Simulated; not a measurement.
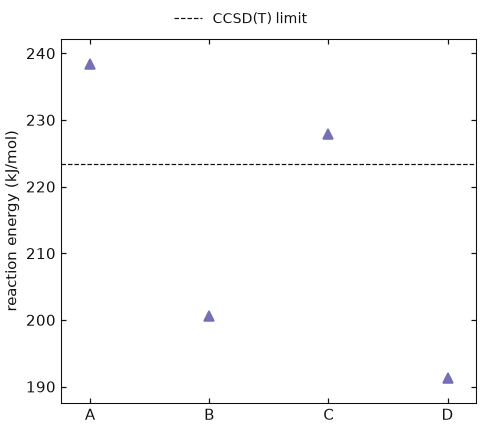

Electronic reaction energy of C₃H₁₀Si (CC(C)[SiH3]) → C₃H₈ (CCC) + SiH₂ ([SiH2]) [singlet] (SMILES in brackets) at several levels (functionals in def2-TZVPP unless a basis is named), isolated molecules at PBE0-D4 triple-zeta geometries, minima by their frequencies, no zero-point or thermal terms. The line is frozen-core CCSD(T) at the basis limit (MP2 extrapolated from triple and quadruple zeta, plus CCSD(T) less MP2 in a smaller set). PBE-QIDH holds a correlation term that converges slowly with the basis, so part of the distance to the limit is basis error. No dispersion term is added to PBE-QIDH. The distance of MP2/def2-SVP and HF/def2-SVP to the limit includes basis error. The limit lies 6.5 kJ/mol from CCSD(T)/def2-TZVPP, so the line itself is uncertain by a part of that.

**The letters stand for B3LYP, HF/def2-SVP, MP2/def2-SVP and PBE-QIDH. Which is which?**

A: PBE-QIDH (238.4 kJ/mol); B: B3LYP (200.5 kJ/mol); C: MP2/def2-SVP (227.9 kJ/mol); D: HF/def2-SVP (191.3 kJ/mol).
